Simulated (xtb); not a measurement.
# [HSO4]− (SMILES O=S(=O)([O-])O) at GFN0-xTB

We compute a geometry optimisation of [HSO4]−. 

Program for the calculation: xtb 6.7.1.

2 further runs of the same task are left out: 1 that didn't finish, 1 set aside as unsound or not needed.

**1. The system as given**

[HSO4]− has 6 atoms, charge -1, and is taken as a singlet. SMILES: `O=S(=O)([O-])O`. All atoms were displaced at random from a relaxed shape. The run starts from this shape.

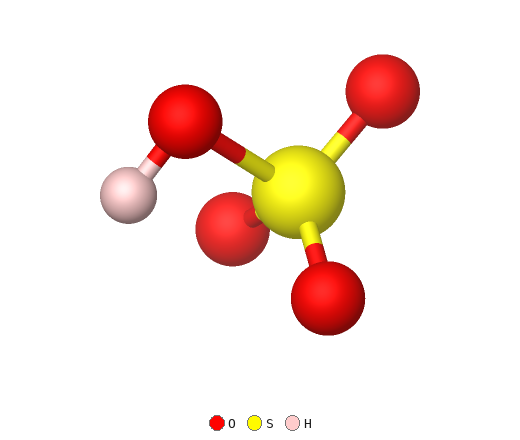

Viewed from a chosen angle; oxygen red, sulfur yellow, hydrogen pink.

**2. A geometry optimisation at GFN0-xTB**

File detailed.inp:

```
$chrg -1
$spin 0
$opt
   hessian=lindh
$end
```

File struc.xyz:

```xyz
6

O     -0.51017    -0.60472     1.23007
S      0.18500    -0.44975    -0.03731
O      1.54243    -0.75069    -0.18915
O     -0.59434    -0.75902    -1.06594
O      0.22325     1.34676     0.03244
H     -0.75630     1.38703    -0.02851
```

Launch:

```sh
$ xtb struc.xyz --dipole --molden -I detailed.inp --gfn0 --opt > out.txt
```

Log:

```text
* xtb version 6.7.1
   ID    Z sym.   atoms
    1    8 O      1, 3-5
    2   16 S      2
    3    1 H      6

           -------------------------------------------------
          |                Calculation Setup                |
           -------------------------------------------------

          program call               : xtb struc.xyz --dipole --molden -I detailed.inp --gfn0 --opt
          coordinate file            : struc.xyz
          omp threads                :                     1

########################################################################
[WARNING] Please study the warnings concerning your input carefully
-1- prog_main_parseArguments: The use of '--gfn0' is discouraged, please use '--gfn 0' next time
########################################################################

           -------------------------------------------------
          |                 G F N 0 - x T B                 |
           -------------------------------------------------

      * Hamiltonian:
        H0-scaling (s, p, d)           2.000000    2.486800    2.270000
        zeta-weighting                 1.000000
      * Dispersion:
        s8                             2.850000
        a1                             0.800000
        a2                             4.600000
        s9                             0.000000
      * Repulsion:
        kExp                           1.500000
        rExp                           1.000000
      * Coulomb:
        alpha                          0.000000
        third order                    atomic
        anisotropic                    false
      * Polar bond correction:
        rad-shift                      0.053700
        strength                      -0.012900
        en-exp                         3.484700
        en-scale                       0.509700

          ...................................................
          :                      SETUP                      :
          :.................................................:
          :  # basis functions                  28          :
          :  # atomic orbitals                  27          :
          :  # shells                           13          :
          :  # electrons                        32          :
          :  electronic temp.          300.0000000     K    :
          :  accuracy                    1.0000000          :
          :  -> integral cutoff          0.2500000E+02      :
          :  -> integral neglect         0.1000000E-07      :
          ...................................................
  Checking positiv definite overlap ...  done.

         #    Occupation            Energy/Eh            Energy/eV
      -------------------------------------------------------------
         1        2.0000           -0.7634470             -20.7744
       ...           ...                  ...                  ...
        10        2.0000           -0.4582823             -12.4705
        11        2.0000           -0.4501619             -12.2495
        12        2.0000           -0.4390991             -11.9485
[... 8 lines of this table left out ...]
        21                          0.0400455               1.0897
       ...                                ...                  ...
        27                          1.3348242              36.3224
      -------------------------------------------------------------
                  HL-Gap            0.2439641 Eh            6.6386 eV
             Fermi-level            0.0000000 Eh            0.0000 eV

 EHT (total)                   0 d,  0 h,  0 min,  0.001 sec
 EHT setup                      ...        0 min,  0.000 sec (  3.012%)
 Coordination number            ...        0 min,  0.000 sec (  1.092%)
 EEQ model density              ...        0 min,  0.000 sec (  1.261%)
 D4 Dispersion                  ...        0 min,  0.000 sec (  6.858%)
 Integral evaluation            ...        0 min,  0.000 sec ( 21.215%)
 Cholesky factorization         ...        0 min,  0.000 sec (  2.529%)
 Zeroth order Hamiltonian       ...        0 min,  0.000 sec ( 19.984%)
 Gradient calculation           ...        0 min,  0.000 sec ( 35.122%)

         :::::::::::::::::::::::::::::::::::::::::::::::::::::
         ::                     SUMMARY                     ::
         :::::::::::::::::::::::::::::::::::::::::::::::::::::
         :: total energy             -18.339153530685 Eh    ::
         :: gradient norm              0.178624933379 Eh/a0 ::
         :: HOMO-LUMO gap              6.638602243072 eV    ::
         ::.................................................::
         :: H0 energy                -17.060825100733 Eh    ::
         :: repulsion energy           0.108811855960 Eh    ::
         :: electrostat energy        -1.385376295767 Eh    ::
         :: -> Gsolv                   0.000000000000 Eh    ::
         ::    -> Gsasa                0.000000000000 Eh    ::
         ::    -> Gshift               0.000000000000 Eh    ::
         :: dispersion energy         -0.001763990146 Eh    ::
         :: short-range corr.          0.000000000000 Eh    ::
         :: add. restraining           0.000000000000 Eh    ::
         :: total charge              -1.000000000000 e     ::
         :::::::::::::::::::::::::::::::::::::::::::::::::::::

[... 19 lines left out ...]
          :   energy convergence         0.5000000E-05 Eh   :
          :   grad. convergence          0.1000000E-02 Eh/α :
[... 20 lines left out ...]
 * total energy  :   -18.3391535 Eh     change        0.0000000E+00 Eh
[... 8 lines left out ...]
 * total energy  :   -18.3538918 Eh     change       -0.1473831E-01 Eh
[... 8 lines left out ...]
 * total energy  :   -18.3587316 Eh     change       -0.4839734E-02 Eh
[... 8 lines left out ...]
 * total energy  :   -18.3605920 Eh     change       -0.1860468E-02 Eh
[... 8 lines left out ...]
 * total energy  :   -18.3618316 Eh     change       -0.1239527E-02 Eh
[... 8 lines left out ...]
 * total energy  :   -18.3630370 Eh     change       -0.1205441E-02 Eh
[... 8 lines left out ...]
 * total energy  :   -18.3637748 Eh     change       -0.7377441E-03 Eh
[... 8 lines left out ...]
 * total energy  :   -18.3641961 Eh     change       -0.4213081E-03 Eh
[... 8 lines left out ...]
 * total energy  :   -18.3643554 Eh     change       -0.1593108E-03 Eh
[... 8 lines left out ...]
 * total energy  :   -18.3643989 Eh     change       -0.4348176E-04 Eh
[... 8 lines left out ...]
 * total energy  :   -18.3644280 Eh     change       -0.2919213E-04 Eh
[... 8 lines left out ...]
 * total energy  :   -18.3644463 Eh     change       -0.1828294E-04 Eh
[... 8 lines left out ...]
 * total energy  :   -18.3644575 Eh     change       -0.1115573E-04 Eh
[... 8 lines left out ...]
 * total energy  :   -18.3644726 Eh     change       -0.1516316E-04 Eh
[... 8 lines left out ...]
 * total energy  :   -18.3644761 Eh     change       -0.3493855E-05 Eh
[... 4 lines left out ...]
   *** GEOMETRY OPTIMIZATION CONVERGED AFTER 15 ITERATIONS ***
[... 2 lines left out ...]
 total energy gain   :        -0.0253226 Eh      -15.8902 kcal/mol
[... 15 lines left out ...]
 final structure:
[... 26 lines left out ...]
          |                Final Singlepoint                |
[... 16 lines left out ...]
         #    Occupation            Energy/Eh            Energy/eV
      -------------------------------------------------------------
         1        2.0000           -0.7583402             -20.6355
       ...           ...                  ...                  ...
        10        2.0000           -0.4584511             -12.4751
        11        2.0000           -0.4491436             -12.2218
        12        2.0000           -0.4362488             -11.8709
[... 8 lines of this table left out ...]
        21                         -0.0417966              -1.1373
       ...                                ...                  ...
        27                          0.8513462              23.1663
      -------------------------------------------------------------
                  HL-Gap            0.2548085 Eh            6.9337 eV
             Fermi-level            0.0000000 Eh            0.0000 eV

 EHT (total)                   0 d,  0 h,  0 min,  0.001 sec
 EHT setup                      ...        0 min,  0.000 sec (  2.548%)
 Coordination number            ...        0 min,  0.000 sec (  0.736%)
 EEQ model density              ...        0 min,  0.000 sec (  1.289%)
 D4 Dispersion                  ...        0 min,  0.000 sec (  4.571%)
 Integral evaluation            ...        0 min,  0.000 sec ( 26.273%)
 Cholesky factorization         ...        0 min,  0.000 sec (  1.130%)
 Zeroth order Hamiltonian       ...        0 min,  0.000 sec ( 13.640%)
 Gradient calculation           ...        0 min,  0.000 sec ( 44.011%)

         :::::::::::::::::::::::::::::::::::::::::::::::::::::
         ::                     SUMMARY                     ::
         :::::::::::::::::::::::::::::::::::::::::::::::::::::
         :: total energy             -18.364476143740 Eh    ::
         :: gradient norm              0.000842704581 Eh/a0 ::
         :: HOMO-LUMO gap              6.933691704069 eV    ::
         ::.................................................::
         :: H0 energy                -17.053080046044 Eh    ::
         :: repulsion energy           0.071870573618 Eh    ::
         :: electrostat energy        -1.381506153367 Eh    ::
         :: -> Gsolv                   0.000000000000 Eh    ::
         ::    -> Gsasa                0.000000000000 Eh    ::
         ::    -> Gshift               0.000000000000 Eh    ::
         :: dispersion energy         -0.001760517947 Eh    ::
         :: short-range corr.          0.000000000000 Eh    ::
         :: add. restraining           0.000000000000 Eh    ::
         :: total charge              -1.000000000000 e     ::
         :::::::::::::::::::::::::::::::::::::::::::::::::::::

           -------------------------------------------------
          |                Property Printout                |
           -------------------------------------------------

    * Orbital Energies and Occupations

         #    Occupation            Energy/Eh            Energy/eV
      -------------------------------------------------------------
         1        2.0000           -0.7583402             -20.6355
       ...           ...                  ...                  ...
         4        2.0000           -0.6700017             -18.2317
         5        2.0000           -0.6003538             -16.3365
         6        2.0000           -0.5458406             -14.8531
[... 20 lines of this table left out ...]
        27                          0.8513462              23.1663
      -------------------------------------------------------------
                  HL-Gap            0.2548085 Eh            6.9337 eV
             Fermi-level            0.0000000 Eh            0.0000 eV

     #   Z          covCN         q      C6AA      α(0)
     1   8          0.859    -0.647    27.223     7.001
     2  16          3.550     1.253    97.843    16.677
     3   8          0.860    -0.609    26.266     6.877
     4   8          0.859    -0.650    27.280     7.008
     5   8          1.665    -0.647    26.096     6.910
     6   1          0.920     0.300     0.708     1.316

 Mol. C6AA /au·bohr⁶  :        974.355719
 Mol. C8AA /au·bohr⁸  :      26867.673876
 Mol. α(0) /au        :         45.790387

Wiberg/Mayer (AO) data.
largest (>0.10) Wiberg bond orders for each atom

 ---------------------------------------------------------------------------
     #   Z sym  total        # sym  WBO       # sym  WBO       # sym  WBO
 ---------------------------------------------------------------------------
     1   8      1.848 --     2      1.492     4      0.122     3      0.120
                             5      0.105
     2  16      5.654 --     3      1.566     4      1.497     1      1.492
                             5      1.088
     3   8      1.900 --     2      1.566     4      0.120     1      0.120
     4   8      1.854 --     2      1.497     1      0.122     3      0.120
                             5      0.105
     5   8      2.339 --     2      1.088     6      0.954     4      0.105
                             1      0.105
     6   1      0.990 --     5      0.954
 ---------------------------------------------------------------------------

Topologies differ in total number of bonds
Writing topology from bond orders to xtbtopo.mol

MOs/occ written to file <molden.input>

 dipole moment from electron density (au)
     X       Y       Z
  -0.7068   2.3109  -0.0219  total (Debye):    6.143

           -------------------------------------------------
          |                Geometry Summary                 |
           -------------------------------------------------

      molecular mass/u    :       97.0703478
   center of mass at/Å    :        0.1534886      -0.2495597      -0.0107526
  moments of inertia/u·Å² :        0.9701162E+02   0.9775586E+02   0.9929676E+02
rotational constants/cm⁻¹ :        0.1737692E+00   0.1724463E+00   0.1697702E+00

 * 5 selected distances

     #   Z          #   Z                                           value/Å
     1   8          2  16                                         1.4786137
     2  16          3   8                                         1.4599925
     2  16          4   8                                         1.4770487
     2  16          5   8                                         1.5751619 (max)
     5   8          6   1                                         0.9496792 (min)

 * 2 distinct bonds (by element types)

   Z      Z             #   av. dist./Å        max./Å        min./Å
   1 H    8 O           1     0.9496792     0.9496792     0.9496792
   8 O   16 S           4     1.4977042     1.5751619     1.4599925

optimized geometry written to: xtbopt.xyz

           -------------------------------------------------
          | TOTAL ENERGY              -18.364476143740 Eh   |
          | GRADIENT NORM               0.000842704581 Eh/α |
          | HOMO-LUMO GAP               6.933691704069 eV   |
           -------------------------------------------------

------------------------------------------------------------------------
------------------------------------------------------------------------
 total:
 * wall-time:     0 d,  0 h,  0 min,  0.027 sec
 *  cpu-time:     0 d,  0 h,  0 min,  0.027 sec
 * ratio c/w:     1.000 speedup
 SCF:
 * wall-time:     0 d,  0 h,  0 min,  0.001 sec
 *  cpu-time:     0 d,  0 h,  0 min,  0.001 sec
 * ratio c/w:     0.998 speedup
 ANC optimizer:
 * wall-time:     0 d,  0 h,  0 min,  0.016 sec
 *  cpu-time:     0 d,  0 h,  0 min,  0.016 sec
 * ratio c/w:     1.000 speedup
```

Standard error:

```text
normal termination of xtb
```

It also wrote xtbopt.xyz:

```text
6
 energy: -18.364476143740 gnorm: 0.000842704581 xtb: 6.7.1 (unknown-commit)
O           -0.46309060638766       -0.69626941736967        1.27737800522741
S            0.16418884041565       -0.32842847388026       -0.01006576971237
O            1.56408046290023       -0.73130554462906       -0.10789765376479
O           -0.65825862514238       -0.76484222076978       -1.15671118739800
O            0.20493185703723        1.24548818372571       -0.05761341036403
H           -0.72198192882307        1.44496747292306       -0.00348998398821
```

Wall time 0.042 s (1 thread of Arm Neoverse V1, shared host).

Steps, from the record of the run:

```
step  energy from the first frame kept (eV)
   0                                 0.0000
   1                                -0.4010
   2                                -0.5327
   3                                -0.5834
   4                                -0.6171
   5                                -0.6499
   6                                -0.6700
   7                                -0.6814
   8                                -0.6858
   9                                -0.6870
  10                                -0.6878
  11                                -0.6883
  12                                -0.6886
  13                                -0.6890
  14                                -0.6891
```

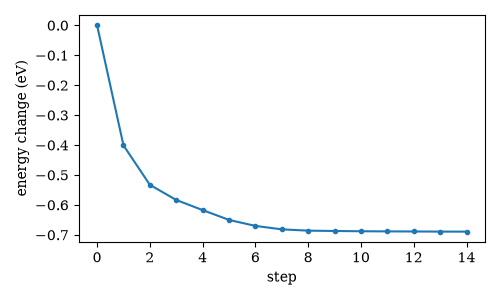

Energy along the run.

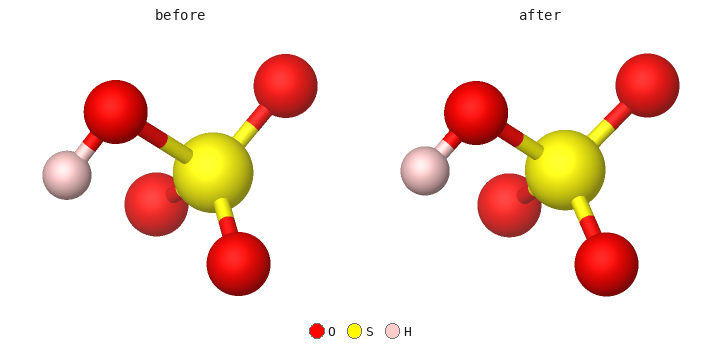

Before and after, at one scale.

After the run. Bond lengths: O1–S2 1.479 Å, S2–O3 1.460 Å, S2–O4 1.477 Å, S2–O5 1.575 Å, O5–H6 0.950 Å. Angles: O1–S2–O3 113.4°, O1–S2–O4 111.5°, O1–S2–O5 106.6°, O3–S2–O4 113.6°, O3–S2–O5 104.4°, O4–S2–O5 106.6°, S2–O5–H6 100.5°.

**3. Outcome**

At GFN0-xTB:

| quantity | value |
| --- | --- |
| total energy at the end | -18.36448 Eh |
| HOMO energy | -11.48 eV |
| LUMO energy | -4.54 eV |
| HOMO–LUMO gap | 6.93 eV |
| dispersion energy | -4.62 kJ/mol |
| mean polarisability (D4 model) | 45.8 bohr³ |

**Reading.** At the final geometry: Bond lengths: O1–S2 1.479 Å, S2–O3 1.460 Å, S2–O4 1.477 Å, S2–O5 1.575 Å, O5–H6 0.950 Å. Angles: O1–S2–O3 113.4°, O1–S2–O4 111.5°, O1–S2–O5 106.6°, O3–S2–O4 113.6°, O3–S2–O5 104.4°, O4–S2–O5 106.6°, S2–O5–H6 100.5°. The optimisation took 15 steps and changed the energy by -0.689 eV.
